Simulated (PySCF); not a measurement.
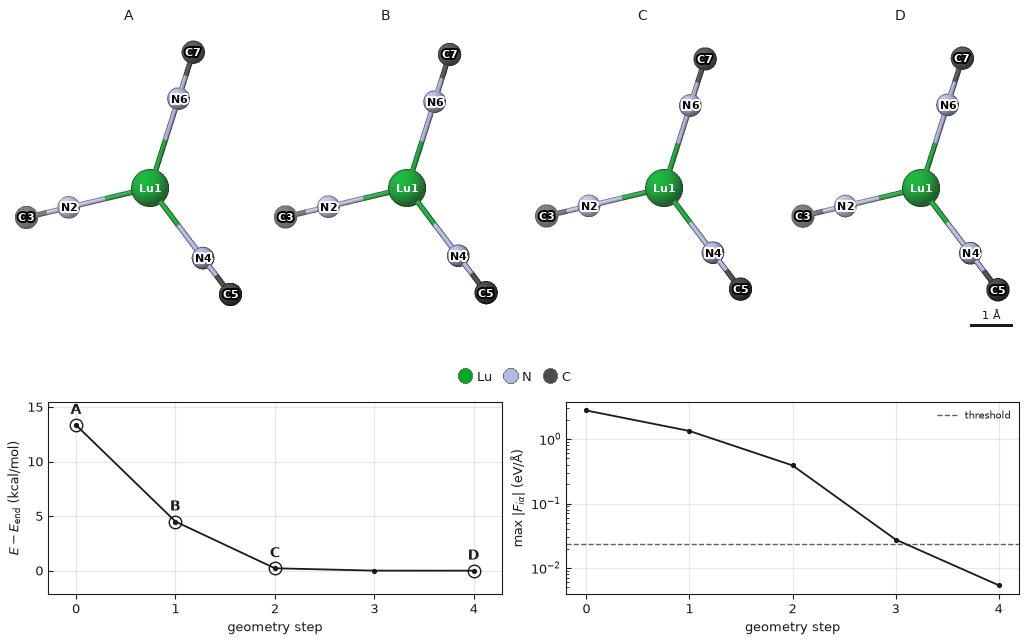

Frames of a relaxation of LuC3N3, marked on the history of the run. Style: ball-and-stick. Shown at a tilt.

All numbers below come from RKS PBE0, Lu def2-SVP with ECP28, N def2-SVP, C def2-SVP; non-relativistic Hamiltonian with scalar-relativistic core potentials; density fitting (PySCF).

Input file:
```
mol = gto.M(atom='''
Lu     0.00000     0.00000    -0.00000
N      2.27382    -0.00002    -0.00000
C      3.45381    -0.00002    -0.00000
N     -1.13690     1.96919    -0.00000
C     -1.72689     2.99110    -0.00000
N     -1.13692    -1.96918     0.00000
C     -1.72693    -2.99108     0.00000''',
    basis={'Lu': 'def2-SVP', 'N': 'def2-SVP', 'C': 'def2-SVP'},
    ecp={'Lu': 'def2-SVP'},
    charge=0, spin=0)
mf = dft.RKS(mol, xc='PBE0')
mf.grids.atom_grid = (50, 194)  # f atoms: at least (60, 302), unpruned
mf = mf.density_fit()  # Lu def2-universal-JKFIT, N def2-universal-JKFIT, C def2-universal-JKFIT
mf.conv_tol = 1e-08; mf.max_cycle = 55
mf.kernel(dm0)
# quasi-Newton relaxation in Cartesian coordinates to a largest gradient under 0.00045 Eh/bohr, steps kept in the point group
```

Launched with:
```bash
OMP_NUM_THREADS=4 python run.py
```

Question: Describe the path.

Answer: The largest moves after the best rigid fit, 0.16 Å, are those of N2, N4 and N6. By element the largest moves are N 0.16 Å, C 0.15 Å. Lu stays in place. Near-neighbour distances that change, for instance: Lu1–N2 2.274 → 2.114 Å, N2–C3 1.180 → 1.187 Å. After 4 geometry steps the energy has fallen by 13.3 kcal/mol. The largest force component goes from 2.8 to 0.0054 eV/Å. From step 0 to 1: N atoms move most (0.08 Å), energy −8.84 kcal/mol. From step 1 to 2: C atoms move most (0.11 Å), energy −4.28 kcal/mol. From step 2 to 4: C atoms move most (0.02 Å), energy −0.22 kcal/mol.

Cost: the PySCF run behind this (7 atoms in its input) took 31 s (wall time) on 4 threads of Arm Neoverse V2. The host was shared with other jobs, which can slow a run.
